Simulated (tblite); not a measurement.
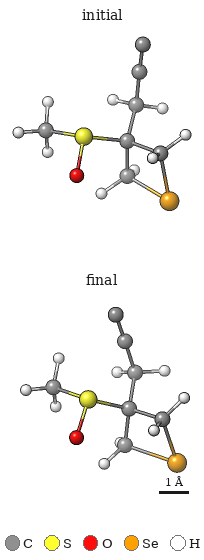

The structure of C7H9OSSe (charge −1) before (top) and after (bottom) a relaxation, at one scale.

The picture is a ball-and-stick view, seen face on.

Theory: GFN2-xTB geometry optimisation, gas phase in tblite 0.8.0. 

Question: Describe what moved and what it gained.

Answer: The atom that moves furthest after the best rigid fit is a C atom (0.98 Å). By element the largest moves are C 0.98 Å, H 0.55 Å, Se 0.46 Å, S 0.19 Å, O 0.11 Å. Some distances before and after: C–S 3.169 → 2.634 Å, C–Se 1.945 → 2.012 Å, C–S 1.812 → 1.845 Å, O–S 1.518 → 1.486 Å. Among the angles between lasting bonds that change: C–S–C 106.0° → 98.0°, C–C–S 112.2° → 105.6°, C–C–C 112.4° → 118.5°. Among other motions, torsion angles change about C–C by about 20°. The energy falls by 0.481 eV in 100 geometry steps.

Timing: the GFN2-xTB geometry optimisation behind this (19 atoms in its input) needed 1.1 s of wall time on one thread of Arm Neoverse V1, with a peak memory of 0.18 GiB. The host was shared with other jobs, which can slow a run.
